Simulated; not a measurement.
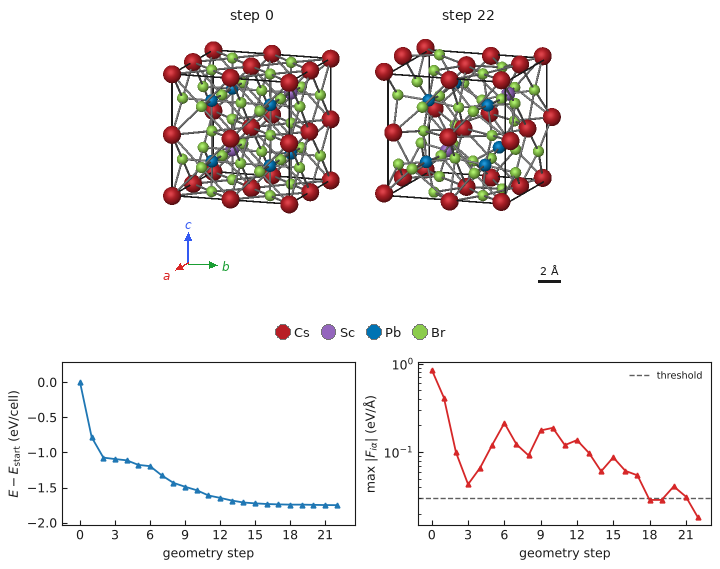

First and last geometry of a relaxation of a defect cell of composition Cs8Sc2Pb6Br24, with the history of the run. Style: ball-and-stick. Shown: the cell of the calculation, slightly off an axis.

These are results of an electronic-structure code, DFT, PBEsol, PAW, plane waves, not measurements. Settings: plane-wave cutoff 420 eV; k-point mesh 1 × 1 × 1; mesh shifted by (0.25, 0.25, 0.25); collinear spin; atoms relaxed in a fixed cell; force threshold 0.03 eV/Å; at most 80 steps.

Question: What do the curves and the structures tell?

Answer: It converged. The largest move is that of a Br atom, 1.18 Å along [−1 −2 −3]. By element the largest moves are Br 1.18 Å, Cs 1.05 Å, Pb 0.98 Å, Sc 0.17 Å. The lattice vectors keep their values. Among the contacts that change: Br–Cs 4.101 → 5.614 Å, Br–Cs 4.206 → 5.448 Å, Br–Pb 2.970 → 4.119 Å, Br–Cs 4.132 → 5.219 Å. Near contacts open: Br–Cs (4.10 → 5.61 Å), Br–Pb (2.94 → 4.00 Å), Br–Pb (2.96 → 3.99 Å), Br–Pb (2.97 → 4.12 Å). Bond angles that change, for instance: Br–Pb–Br 90.5° → 150.0°, Br–Pb–Br 90.5° → 149.1°, Sc–Br–Pb 179.4° → 129.9°. The energy falls by 1.750 eV per cell of the calculation in 22 geometry steps. Largest force component: 0.85 eV/Å at the start, 0.018 eV/Å at the end. Cost: 61 s on 1 × NVIDIA GB300 Max-Q with 8 threads of Arm Neoverse-V2, peak memory 2.4 GiB.

```json
{"step": "0", "E − E(0), meV/atom": "0.00", "largest force component, eV/Å": "0.8521"}
{"step": "1", "E − E(0), meV/atom": "-19.60", "largest force component, eV/Å": "0.4128"}
{"step": "2", "E − E(0), meV/atom": "-26.84", "largest force component, eV/Å": "0.0988"}
{"step": "3", "E − E(0), meV/atom": "-27.36", "largest force component, eV/Å": "0.0430"}
{"step": "4", "E − E(0), meV/atom": "-27.80", "largest force component, eV/Å": "0.0663"}
{"step": "5", "E − E(0), meV/atom": "-29.43", "largest force component, eV/Å": "0.1206"}
{"step": "6", "E − E(0), meV/atom": "-29.88", "largest force component, eV/Å": "0.2126"}
{"step": "7", "E − E(0), meV/atom": "-33.16", "largest force component, eV/Å": "0.1220"}
{"step": "8", "E − E(0), meV/atom": "-35.82", "largest force component, eV/Å": "0.0913"}
{"step": "9", "E − E(0), meV/atom": "-37.21", "largest force component, eV/Å": "0.1752"}
{"step": "10", "E − E(0), meV/atom": "-38.44", "largest force component, eV/Å": "0.1876"}
{"step": "11", "E − E(0), meV/atom": "-40.31", "largest force component, eV/Å": "0.1195"}
{"step": "12", "E − E(0), meV/atom": "-41.16", "largest force component, eV/Å": "0.1362"}
{"step": "13", "E − E(0), meV/atom": "-42.11", "largest force component, eV/Å": "0.0972"}
{"step": "14", "E − E(0), meV/atom": "-42.81", "largest force component, eV/Å": "0.0603"}
{"step": "15", "E − E(0), meV/atom": "-43.11", "largest force component, eV/Å": "0.0868"}
{"step": "16", "E − E(0), meV/atom": "-43.34", "largest force component, eV/Å": "0.0611"}
{"step": "17", "E − E(0), meV/atom": "-43.48", "largest force component, eV/Å": "0.0543"}
{"step": "18", "E − E(0), meV/atom": "-43.57", "largest force component, eV/Å": "0.0286"}
{"step": "19", "E − E(0), meV/atom": "-43.57", "largest force component, eV/Å": "0.0286"}
{"step": "20", "E − E(0), meV/atom": "-43.65", "largest force component, eV/Å": "0.0407"}
{"step": "21", "E − E(0), meV/atom": "-43.72", "largest force component, eV/Å": "0.0312"}
{"step": "22", "E − E(0), meV/atom": "-43.75", "largest force component, eV/Å": "0.0181"}
```
